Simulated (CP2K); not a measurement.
# C2H11B2N (mu-NMe2-B2H5) at AM1

What is the vertical singlet–triplet gap of C2H11B2N (mu-NMe2-B2H5) at AM1? 

The calculation is run with CP2K 2026.2.

2 further runs of the same task are left out: 1 that didn't finish, 1 set aside as unsound or not needed.

## 1. The system as given

The species is C2H11B2N (16 atoms), meant as a singlet with charge 0. The shape is that of a GFN2-xTB optimisation.

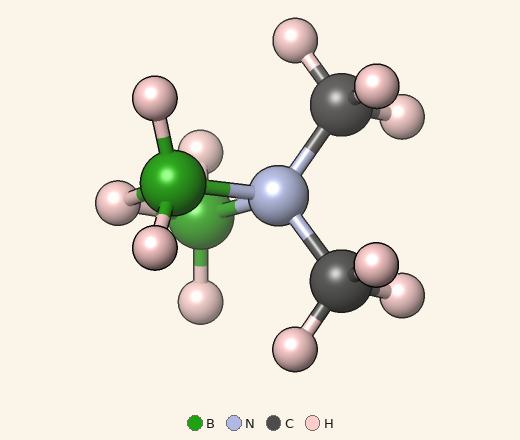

Viewed from a chosen angle; boron green, nitrogen light blue, carbon dark grey, hydrogen pink.

## 2. Energy and forces at AM1

The input, molecule.xyz:

```xyz
16

B     -0.040520     0.544170    -1.356860
N     -0.074440    -0.030120     0.087740
C     -0.534830     0.862190     1.141560
C     -0.689100    -1.337950     0.264060
B      1.440970    -0.000950    -0.248770
H      1.285860     0.503480    -1.478660
H     -0.361090     1.676800    -1.420070
H     -0.486980    -0.189170    -2.164480
H     -0.083820     1.842650     1.017890
H     -1.622200     0.970530     1.103070
H     -0.255630     0.470270     2.123630
H     -0.417270    -1.760410     1.235170
H     -1.778120    -1.259260     0.207410
H     -0.348780    -2.013280    -0.515690
H      2.048290     0.792800     0.375920
H      1.917650    -1.071740    -0.371920
```

The input, gas.inp:

```
&global
    project gas
    run_type ENERGY_FORCE
    print_level MEDIUM
&end global
&force_eval
    method QUICKSTEP
    &dft
        charge 0
        multiplicity 1
        &qs
            method AM1
            eps_default 1.0E-10
            &se
                &coulomb
                    cutoff [angstrom] 50
                    rc_range [angstrom] 0
                &end coulomb
                &exchange
                    cutoff [angstrom] 50
                    rc_range [angstrom] 0
                &end exchange
            &end se
        &end qs
        &poisson
            periodic NONE
            poisson_solver ANALYTIC
        &end poisson
        &scf
            scf_guess ATOMIC
            eps_scf 1.0E-06
            max_scf 80
            &diagonalization
                algorithm STANDARD
            &end diagonalization
            &mixing
                method DIRECT_P_MIXING
                alpha 0.4
            &end mixing
        &end scf
        &print
            &moments
                periodic F
                reference COM
                max_moment 1
            &end moments
            &mo ON
                energies T
                occupation_numbers T
                ndigits 6
                &each
                    qs_scf 0
                &end each
                add_last NUMERIC
            &end mo
            &hirshfeld OFF
            &end hirshfeld
        &end print
    &end dft
    &subsys
        &cell
            abc [angstrom] 13.8 13.9 14.3
            periodic NONE
        &end cell
        &topology
            coord_file_name molecule.xyz
            coord_file_format XYZ
            &center_coordinates
            &end center_coordinates
        &end topology
    &end subsys
    &print
        &forces ON
        &end forces
    &end print
&end force_eval
```

The run is started by

```
$ OMP_NUM_THREADS=1 cp2k.psmp gas.inp > gas.out
```

What it wrote:

```text
CP2K| version string:                                       CP2K version 2026.2
[...]
 GLOBAL| Method name                                                        CP2K
[...]
 GLOBAL| Run type                                                   ENERGY_FORCE
[...]
                             - Atoms:                                         16
[...]
                             - Spherical basis functions:                     31
[...]
 Number of electrons:                                                         30
[...]
     1 P_Mix/Diag. 0.40E+00    0.0     0.82885083       -18.2364298718 -1.82E+01
[...]
    15 DIIS/Diag.  0.13E-06    0.0     0.00000022       -27.7048409813 -3.67E-11
  *** SCF run converged in    15 steps ***
  Core-core repulsion energy [eV]:                           2429.62012721707697
  Core Hamiltonian energy [eV]:                             -1119.65287477128527
  Two-electron integral energy [eV]:                        -4127.70863014445331
  Electronic energy [eV]:                                   -3183.50718984351215
  Total energy [eV]:                                         -753.88706262643461
  Atomic reference energy [eV]:                               753.17762090240251
  Heat of formation [kcal/mol]:                               -16.36011610719726
[...]
 SE_DIPOLE| Moment [Debye]          1.81360348       0.71306801      -2.10729395
 SE_DIPOLE| Derivative [a.u.]       0.00000000       0.00000000       0.00000000
 ENERGY| Total FORCE_EVAL ( QS ) energy [hartree]            -27.704840981279361
 FORCES| Atomic forces [hartree/bohr]
 FORCES|   Atom     x               y               z               |f|
 FORCES|      1  3.67049377E-03 -4.39488398E-03  1.04818119E-02   1.19438650E-02
 FORCES|      2 -2.91995701E-03 -9.98793969E-04  2.85085765E-03   4.20132451E-03
 FORCES|      3  4.06871042E-03 -3.93694353E-03 -7.14408962E-03   9.11547834E-03
 FORCES|      4  5.04098024E-03  7.48693982E-03 -2.91913338E-03   9.48615250E-03
 FORCES|      5 -1.17489022E-02  1.59662450E-03 -2.00325706E-03   1.20249305E-02
 FORCES|      6  3.71577700E-03  9.48254341E-04 -3.04715096E-03   4.89809289E-03
 FORCES|      7  5.61972655E-05  1.61315892E-02  1.31425469E-03   1.61851350E-02
 FORCES|      8 -1.92851451E-03 -1.25379650E-02 -1.01624840E-02   1.62541015E-02
 FORCES|      9  1.14749473E-02  2.33393735E-02 -3.90370355E-03   2.62990432E-02
 FORCES|     10 -2.12744082E-02  1.22530430E-03 -2.02811004E-03   2.14059581E-02
 FORCES|     11  6.16611041E-03 -8.76556891E-03  1.83792893E-02   2.12756760E-02
 FORCES|     12  6.20636135E-03 -7.04891979E-03  1.92940192E-02   2.14584568E-02
 FORCES|     13 -2.11963273E-02  3.06160259E-03 -1.40643053E-03   2.14624264E-02
[...]
```

Run time: 0.28 s. Hardware: 1 thread of Arm Neoverse V1, shared host.

## 3. The triplet at the same level

molecule.xyz is that of step 2.

The input, qs.inp:

```
&GLOBAL
  PROJECT_NAME qs
  RUN_TYPE ENERGY_FORCE
  PRINT_LEVEL MEDIUM
&END GLOBAL
&FORCE_EVAL
  METHOD Quickstep
  &DFT
    CHARGE 0
    MULTIPLICITY 3
    UKS T
    &QS
      METHOD AM1
      EPS_DEFAULT 1.0E-10
      &SE
        &COULOMB
          CUTOFF [angstrom] 50
          RC_RANGE [angstrom] 0
        &END COULOMB
        &EXCHANGE
          CUTOFF [angstrom] 50
          RC_RANGE [angstrom] 0
        &END EXCHANGE
      &END SE
    &END QS
    ! cluster boundary conditions
    &POISSON
      PERIODIC NONE
      POISSON_SOLVER ANALYTIC
    &END POISSON
    ! SCF settings
    &SCF
      SCF_GUESS ATOMIC
      EPS_SCF 1.0E-06
      MAX_SCF 40
      &OT ON
        MINIMIZER DIIS
        PRECONDITIONER FULL_ALL
      &END OT
      &OUTER_SCF
        EPS_SCF 1.0E-06
        MAX_SCF 5
      &END OUTER_SCF
    &END SCF
    ! extra output
    &PRINT
      &MOMENTS
        PERIODIC F
        REFERENCE COM
        MAX_MOMENT 1
      &END MOMENTS
      &MO_CUBES
        NLUMO 5
        NHOMO -1
        WRITE_CUBE F
      &END MO_CUBES
      &HIRSHFELD OFF
      &END HIRSHFELD
    &END PRINT
  &END DFT
  ! atoms, cell and kinds
  &SUBSYS
    &CELL
      ABC [angstrom] 13.8 13.9 14.3
      PERIODIC NONE
    &END CELL
    &TOPOLOGY
      COORD_FILE_NAME molecule.xyz
      COORD_FILE_FORMAT XYZ
      &CENTER_COORDINATES
      &END CENTER_COORDINATES
    &END TOPOLOGY
  &END SUBSYS
  ! extra output
  &PRINT
    &FORCES ON
    &END FORCES
  &END PRINT
&END FORCE_EVAL
```

The run is started by

```
$ OMP_NUM_THREADS=1 cp2k.psmp -i qs.inp > qs.out 2>&1
```

What it wrote:

```text
CP2K| version string:                                       CP2K version 2026.2
[...]
 GLOBAL| Method name                                                        CP2K
[...]
 GLOBAL| Run type                                                   ENERGY_FORCE
[...]
                             - Atoms:                                         16
[...]
                             - Spherical basis functions:                     31
[...]
 Number of electrons:                                                         16
[...]
     1 OT DIIS     0.15E+00    0.0     0.15168042       -20.1785568535 -2.02E+01
[...]
    36 OT DIIS     0.15E+00    0.0     0.00000098       -27.5164517341 -1.01E-09
  *** SCF run converged in    36 steps ***
  Core-core repulsion energy [eV]:                           2429.62012721707697
  Core Hamiltonian energy [eV]:                             -1118.25796617875790
  Two-electron integral energy [eV]:                        -4120.24578308909167
  Electronic energy [eV]:                                   -3178.38085772330396
  Total energy [eV]:                                         -748.76073050622688
  Atomic reference energy [eV]:                               753.17762090240251
  Heat of formation [kcal/mol]:                               101.85592031928857
[...]
 SE_DIPOLE| Moment [Debye]          3.13260248       0.13953967      -0.89637140
 SE_DIPOLE| Derivative [a.u.]       0.00000000       0.00000000       0.00000000
 *** WARNING in qs_scf_post_se.F:140 :: Printing of MO cube files not ***
 *** implemented for Semi-Empirical method.                           ***
 ENERGY| Total FORCE_EVAL ( QS ) energy [hartree]            -27.516451739202608
 FORCES| Atomic forces [hartree/bohr]
 FORCES|   Atom     x               y               z               |f|
 FORCES|      1  6.59759261E-02 -3.53649443E-02  7.68412626E-02   1.07275728E-01
 FORCES|      2 -6.91629432E-03 -4.29613804E-03  1.17081276E-02   1.42608618E-02
 FORCES|      3  5.23719503E-03 -5.05668057E-03 -7.68086962E-03   1.05827212E-02
 FORCES|      4  6.35830313E-03  8.51929949E-03 -2.57061433E-03   1.09368433E-02
 FORCES|      5 -1.13221173E-02  7.59328700E-03 -1.69179568E-02   2.17270709E-02
 FORCES|      6  2.32532909E-02 -3.78164472E-03  5.48916394E-03   2.41898180E-02
 FORCES|      7 -3.82867127E-02  6.22942541E-02 -2.60259822E-02   7.76131317E-02
 FORCES|      8 -4.39601314E-02 -2.23237364E-02 -5.96956904E-02   7.74236256E-02
 FORCES|      9  1.16493205E-02  2.31839111E-02 -3.70884436E-03   2.62098441E-02
 FORCES|     10 -2.13473111E-02  1.10184486E-03 -1.66817427E-03   2.14407219E-02
 FORCES|     11  5.92059463E-03 -8.01874588E-03  1.88397564E-02   2.13140833E-02
 FORCES|     12  5.84739358E-03 -7.87452226E-03  1.91303713E-02   2.14981678E-02
 FORCES|     13 -2.12733292E-02  2.91009358E-03 -1.05439142E-03   2.14973236E-02
[...]
```

Wall time 1.5 s (1 thread of Arm Neoverse V1, shared host).

## 4. Results

Level: AM1.

| quantity | value |
| --- | --- |
| singlet: total energy | -27.70484 Eh |
| singlet: dipole moment | 2.87 D |
| singlet: HOMO energy | -10.88 eV |
| singlet: heat of formation at this unrelaxed shape | -16.4 kcal/mol |
| singlet: largest force on an atom | 1.355 eV/Å |
| triplet: total energy | -27.51645 Eh |
| triplet: dipole moment | 3.26 D |
| triplet: heat of formation at this unrelaxed shape | 101.9 kcal/mol |
| triplet: largest force on an atom | 5.516 eV/Å |
| vertical energy of the triplet above the singlet | 5.126 eV |

In words: At this shape the triplet lies 5.13 eV (495 kJ/mol) above the singlet. The largest force (singlet) is 1.35 eV/Å: the shape isn't a stationary point for this species at this level.
